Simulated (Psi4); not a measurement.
Property calculation, with input and output: SnH2F2

The run: property calculation of SnH2F2, SMILES [F][SnH2][F]. Method and program: TPSS/def2-TZVPD, RKS, core potentials def2 (Psi4 1.11).

The geometry comes from this level: PBE0-D4/def2-TZVP.

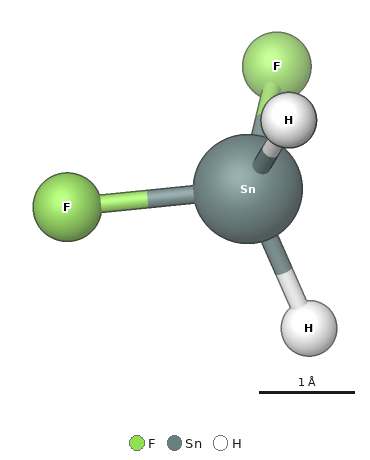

*The structure as given in the input (ball-and-stick view, seen at a tilt). Sticks mark near contacts.*

Bond lengths as drawn: F–Sn 1.91 Å and H–Sn 1.69 Å.

Results in brief:

```json
{"quantity": "outcome", "value": "converged"}
{"quantity": "total energy", "value": "−415.259414 hartree"}
{"quantity": "basis functions", "value": "154"}
{"quantity": "HOMO", "value": "−8.55 eV"}
{"quantity": "LUMO", "value": "−1.89 eV"}
{"quantity": "dipole moment", "value": "3.23 D"}
{"quantity": "hardware", "value": "1 thread of Intel Xeon @ 2.50GHz (Skylake/Cascade Lake), 64 GiB of memory available, shared host"}
{"quantity": "wall time", "value": "75 s"}
{"quantity": "peak memory", "value": "1.1 GiB"}
```

The input (job.inp):
```
memory 1.6 GB

molecule m {
  0 1
  F     -0.64912092    -0.67330942     3.29076907
  Sn     0.24358570    -0.13832795    -0.16289439
  F     -2.32663080     2.09891881    -1.34624089
  H     -0.16516206    -2.92359529    -1.68015550
  H      2.99181440     1.49685206    -0.17952398
  units au
  symmetry c1
}

set puream true
set scf_type df
set dft_radial_points 99
set dft_spherical_points 590
set df_basis_scf def2-universal-jkfit

result, w = energy('tpss/def2-TZVPD', return_wfn=True)
oeprop(w, 'DIPOLE', 'QUADRUPOLE', 'MULLIKEN_CHARGES', 'LOWDIN_CHARGES')
```

Command:
```bash
psi4 -n 1 job.inp job.out
```

What the program printed:
```
Psi4 1.11 release

   => Loading Basis Set <=

    Name: DEF2-TZVPD
    Role: ORBITAL
    Keyword: BASIS

    !!!  WARNING: ECP capability is in beta. Please check occupations closely.  !!!

         ---------------------------------------------------------
                                   SCF
                              RKS Reference
                        1 Threads,   1525 MiB Core
         ---------------------------------------------------------

  ==> Geometry <==

    Molecular point group: c1
    Full point group: C1

    Geometry (in Bohr), charge = 0, multiplicity = 1:

       Center              X                  Y                   Z               Mass
    ------------   -----------------  -----------------  -----------------  -----------------
         F           -0.496043656848    -0.729968195138     3.193609103607    18.998403162730
         SN           0.396662963152    -0.194986725138    -0.260054356393   119.902201630000
         F           -2.173553536848     2.042260034862    -1.443400856393    18.998403162730
         H           -0.012084796848    -2.980254065138    -1.777315466393     1.007825032230
         H            3.144891663152     1.440193284862    -0.276683946393     1.007825032230

  Running in c1 symmetry.

  Rotational constants: A =      0.35630  B =      0.18813  C =      0.13175 [cm^-1]
  Rotational constants: A =  10681.54837  B =   5640.01000  C =   3949.61964 [MHz]
  Nuclear repulsion =  144.609737176078340

  Charge       = 0
  Multiplicity = 1
  Electrons    = 42
  Nalpha       = 21
  Nbeta        = 21

  ==> Algorithm <==

  SCF Algorithm Type is DF.
  DIIS enabled.
  MOM disabled.
  Fractional occupation disabled.
  Guess Type is SAD.
  Energy threshold   = 1.00e-06
  Density threshold  = 1.00e-06
  Integral threshold = 1.00e-12

  ==> Primary Basis <==

  Basis Set: DEF2-TZVPD
    Blend: DEF2-TZVPD
    Number of shells: 56
    Number of basis functions: 154
    Number of Cartesian functions: 176
    Spherical Harmonics?: true
    Max angular momentum: 3

  Core potential: DEF2-TZVPD
    Number of shells: 4
    Number of ECP primitives: 18
    Number of ECP core electrons: 28
    Max angular momentum: 3

  ==> DFT Potential <==

   => LibXC <=

    Version 7.1.2

   => Composite Functional: TPSS <=

    TPSS Meta-GGA XC Functional

    Deriv               =              1
    GGA                 =           TRUE
    Meta                =           TRUE

    Exchange Hybrid     =          FALSE
    MP2 Hybrid          =          FALSE

   => Exchange Functionals <=

    1.0000   XC_MGGA_X_TPSS

   => Correlation Functionals <=

    1.0000   XC_MGGA_C_TPSS

   => LibXC Density Thresholds  <==

    XC_MGGA_C_TPSS:  1.00E-15
    XC_MGGA_X_TPSS:  1.00E-15

   => Molecular Quadrature <=

    Radial Scheme          =       TREUTLER
    Pruning Scheme         =           NONE
    Nuclear Scheme         =       TREUTLER

    Blocking Scheme        =         OCTREE
    BS radius alpha        =              1
    Pruning alpha          =              1
    Radial Points          =             99
    Spherical Points       =            590
    Total Points           =         282491
    Total Blocks           =           2100
    Max Points             =            256
    Max Functions          =            151
    Weights Tolerance      =       1.00E-15

   => Loading Basis Set <=

    Name: DEF2-UNIVERSAL-JKFIT
    Role: JKFIT
    Keyword: DF_BASIS_SCF

  ==> Integral Setup <==

  DFHelper Memory: AOs need 0.078 GiB; user supplied 0.078 GiB.
  SCF_SUBTYPE=INCORE selected. In-core MEM_DF algorithm will be used.
  Using in-core AOs.

  ==> MemDFJK: Density-Fitted J/K Matrices <==

    J tasked:                   Yes
    K tasked:                    No
    wK tasked:                   No
    Memory [MiB]:                79
    Algorithm:                 Core
    Schwarz Cutoff:           1E-12
    Mask sparsity (%):       2.0830
    Fitting Condition:        1E-10

   => Auxiliary Basis Set <=

  Basis Set: DEF2-UNIVERSAL-JKFIT
    Blend: DEF2-UNIVERSAL-JKFIT
    Number of shells: 108
    Number of basis functions: 408
    Number of Cartesian functions: 535
    Spherical Harmonics?: true
    Max angular momentum: 5

  Cached 33.3% of DFT collocation blocks in 0.810 [GiB].

  Minimum eigenvalue in the overlap matrix is 5.6488965895E-04.
  Reciprocal condition number of the overlap matrix is 8.0588408300E-05.
    Using symmetric orthogonalization.

  ==> Pre-Iterations <==

  SCF Guess: Superposition of Atomic Densities via on-the-fly atomic UHF (no occupation information).

   -------------------------
    Irrep   Nso     Nmo
   -------------------------
     A        154     154
   -------------------------
    Total     154     154
   -------------------------

  ==> Iterations <==

                           Total Energy        Delta E     RMS |[F,P]|

   @DF-RKS iter SAD:  -413.76281084421396   -4.13763e+02   0.00000e+00
   @DF-RKS iter   1:  -414.96954895905009   -1.20674e+00   5.79186e-03 DIIS/ADIIS
   @DF-RKS iter   2:  -414.37778892343351    5.91760e-01   1.06577e-02 DIIS/ADIIS
   @DF-RKS iter   3:  -415.21039132296323   -8.32602e-01   2.45992e-03 DIIS/ADIIS
   @DF-RKS iter   4:  -415.25870375666415   -4.83124e-02   3.41244e-04 DIIS/ADIIS
   @DF-RKS iter   5:  -415.25925876267178   -5.55006e-04   1.23051e-04 DIIS/ADIIS
   @DF-RKS iter   6:  -415.25940419888440   -1.45436e-04   3.49748e-05 DIIS
   @DF-RKS iter   7:  -415.25941045965675   -6.26077e-06   2.07471e-05 DIIS
   @DF-RKS iter   8:  -415.25941358234587   -3.12269e-06   3.50217e-06 DIIS
   @DF-RKS iter   9:  -415.25941367829341   -9.59475e-08   4.12335e-07 DIIS
  Energy and wave function converged.

  ==> Post-Iterations <==

   Electrons on quadrature grid:
      Ntotal   =   42.0000175784 ; deviation = 1.758e-05

    Orbital Energies [Eh]
    ---------------------

    Doubly Occupied:

       1A    -24.378947     2A    -24.378939     3A     -4.973558
       4A     -3.347219     5A     -3.346436     6A     -3.343132
       7A     -1.088421     8A     -1.080259     9A     -0.990387
      10A     -0.989857    11A     -0.987872    12A     -0.978070
      13A     -0.961847    14A     -0.505957    15A     -0.382721
      16A     -0.378198    17A     -0.376018    18A     -0.339174
      19A     -0.336734    20A     -0.335823    21A     -0.314162

    Virtual:

      22A     -0.069390    23A     -0.053861    24A     -0.038391
      25A      0.007248    26A      0.033941    27A      0.053100
      28A      0.055587    29A      0.072620    30A      0.074882
      31A      0.079598    32A      0.092024    33A      0.104640
      34A      0.131186    35A      0.158692    36A      0.165719
      37A      0.166948    38A      0.168510    39A      0.185000
      40A      0.185630    41A      0.200276    42A      0.213460
      43A      0.232040    44A      0.241521    45A      0.256874
      46A      0.277278    47A      0.294388    48A      0.315324
      49A      0.317616    50A      0.346769    51A      0.360715
      52A      0.363799    53A      0.397116    54A      0.417106
      55A      0.417264    56A      0.511348    57A      0.526367
      58A      0.558264    59A      0.589930    60A      0.590134
      61A      0.622838    62A      0.645856    63A      0.646603
      64A      0.665119    65A      0.677042    66A      0.688531
      67A      0.715640    68A      0.732510    69A      0.744806
      70A      0.766846    71A      0.797448    72A      0.817117
      73A      0.929522    74A      0.946274    75A      0.949497
      76A      0.985597    77A      1.006345    78A      1.006543
      79A      1.068982    80A      1.096753    81A      1.108524
      82A      1.114555    83A      1.123253    84A      1.179127
      85A      1.191383    86A      1.193214    87A      1.246045
      88A      1.360119    89A      1.491821    90A      1.660391
      91A      1.731783    92A      1.738578    93A      1.785091
      94A      2.109098    95A      2.157228    96A      2.204605
      97A      2.208794    98A      2.217662    99A      2.238280
     100A      2.247871   101A      2.275009   102A      2.287905
     103A      2.294069   104A      2.306934   105A      2.345455
     106A      2.410826   107A      2.415644   108A      2.500558
     109A      2.517365   110A      2.535655   111A      2.622526
     112A      2.723333   113A      2.879509   114A      2.900202
     115A      3.353223   116A      3.362209   117A      3.375388
     118A      3.410602   119A      3.604703   120A      3.730305
     121A      3.822189   122A      4.147447   123A      4.153308
     124A      6.872038   125A      6.880646   126A      6.883075
     127A      6.890784   128A      6.890855   129A      6.891888
     130A      6.893237   131A      6.900398   132A      6.946120
     133A      6.947617   134A      6.947952   135A      6.953037
     136A      7.019847   137A      7.022531   138A      8.416264
     139A      8.418485   140A      8.420661   141A      8.422756
     142A      8.469281   143A      8.482227   144A      8.482312
     145A      8.484602   146A      8.707141   147A      8.714118
     148A     36.571372   149A     36.952183   150A     36.963406
     151A     36.993479   152A     56.971627   153A     56.983796
     154A    113.603088

    Final Occupation by Irrep:
              A
    DOCC [    21 ]
    NA   [    21 ]
    NB   [    21 ]

  @DF-RKS Final Energy:  -415.25941367829341

   => Energetics <=

    Nuclear Repulsion Energy =            144.6097371760783403
    One-Electron Energy =                -945.0392056272646641
    Two-Electron Energy =                 424.8816780071525727
    DFT Exchange-Correlation Energy =     -39.7116232342597257
    Empirical Dispersion Energy =           0.0000000000000000
    VV10 Nonlocal Energy =                  0.0000000000000000
    Total Energy =                       -415.2594136782934129

Computation Completed

Properties will be evaluated at   0.000000,   0.000000,   0.000000 [a0]

Properties computed using the SCF density matrix

 Multipole Moments:

 ------------------------------------------------------------------------------------
     Multipole            Electronic (a.u.)      Nuclear  (a.u.)        Total (a.u.)
 ------------------------------------------------------------------------------------

 L = 1.  Multiply by 2.5417464519 to convert [e a0] to [Debye]
 Dipole X            :         13.1490659          -12.1669827            0.9820832
 Dipole Y            :         -6.4636102            5.9808578           -0.4827524
 Dipole Z            :         -8.6204659            7.9766790           -0.6437869
 Magnitude           :                                                    1.2696452

 ------------------------------------------------------------------------------------

	total time  =         73 seconds =       1.22 minutes

Properties will be evaluated at   0.000000,   0.000000,   0.000000 [a0]
OEProp: No title given, name of density matrix used for the following properties is 'SCF density'

 Multipole Moments:

 ------------------------------------------------------------------------------------
     Multipole            Electronic (a.u.)      Nuclear  (a.u.)        Total (a.u.)
 ------------------------------------------------------------------------------------

 L = 1.  Multiply by 2.5417464519 to convert [e a0] to [Debye]
 Dipole X            :         13.1490659          -12.1669827            0.9820832
 Dipole Y            :         -6.4636102            5.9808578           -0.4827524
 Dipole Z            :         -8.6204659            7.9766790           -0.6437869
 Magnitude           :                                                    1.2696452

 L = 2.  Multiply by 1.3450342976 to convert [e a0^2] to [Debye ang]
 Quadrupole XX       :        -84.8212508           58.0855513          -26.7356994
 Quadrupole XY       :         34.9791457          -33.8280895            1.1510562
 Quadrupole XZ       :        -11.4347987           10.8602064           -0.5745923
 Quadrupole YY       :        -80.9032630           54.1256236          -26.7776394
 Quadrupole YZ       :         43.1425698          -41.4973661            1.6452037
 Quadrupole ZZ       :       -144.3005418          115.2661324          -29.0344094
 Traceless XX        :         18.5204345          -17.7402178            0.7802167
 Traceless YY        :         22.4384222          -21.7001455            0.7382767
 Traceless ZZ        :        -40.9588566           39.4403633           -1.5184933

 ------------------------------------------------------------------------------------
  Mulliken Charges: (a.u.)
   Center  Symbol    Alpha    Beta     Spin     Total
       1     F     4.77015  4.77015  0.00000 -0.54030
       2    SN    10.45730 10.45730  0.00000  1.08541
       3     F     4.77016  4.77016  0.00000 -0.54033
       4     H     0.50120  0.50120  0.00000 -0.00241
       5     H     0.50119  0.50119  0.00000 -0.00238

   Total alpha = 21.00000, Total beta = 21.00000, Total charge =  0.00000

  Lowdin Charges: (a.u.)
   Center  Symbol    Alpha    Beta     Spin     Total
       1     F     4.73754  4.73754  0.00000 -0.47509
       2    SN    10.43925 10.43925  0.00000  1.12150
       3     F     4.73755  4.73755  0.00000 -0.47510
       4     H     0.54283  0.54283  0.00000 -0.08566
       5     H     0.54283  0.54283  0.00000 -0.08566

  Total alpha = 21.00000, Total beta = 21.00000, Total charge = -0.00000

    Psi4 run time: 0:01:13.03
```

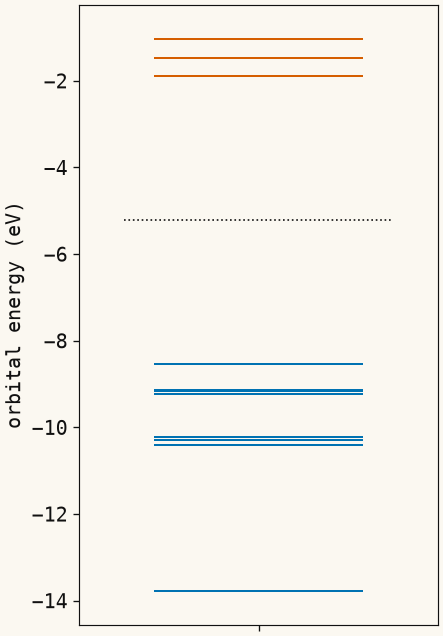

*Orbital energies near the frontier; the dotted line parts filled from empty levels, and levels within 0.02 eV of each other stand side by side.*

Highest filled −8.55 eV, lowest empty −1.89 eV, 6.66 eV apart.

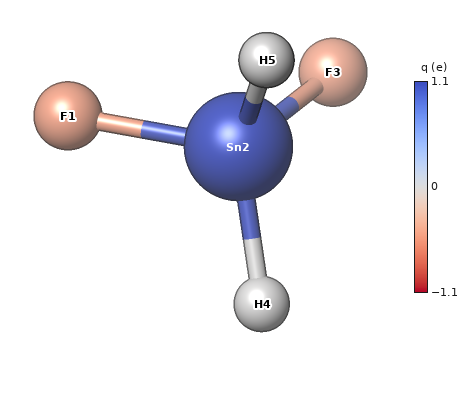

*Mulliken charges, as the colour of each atom (ball-and-stick view, seen at a tilt; atoms are numbered from 1 in the order of the input).*

By element: F −0.54, Sn +1.09 and H 0.00 e.
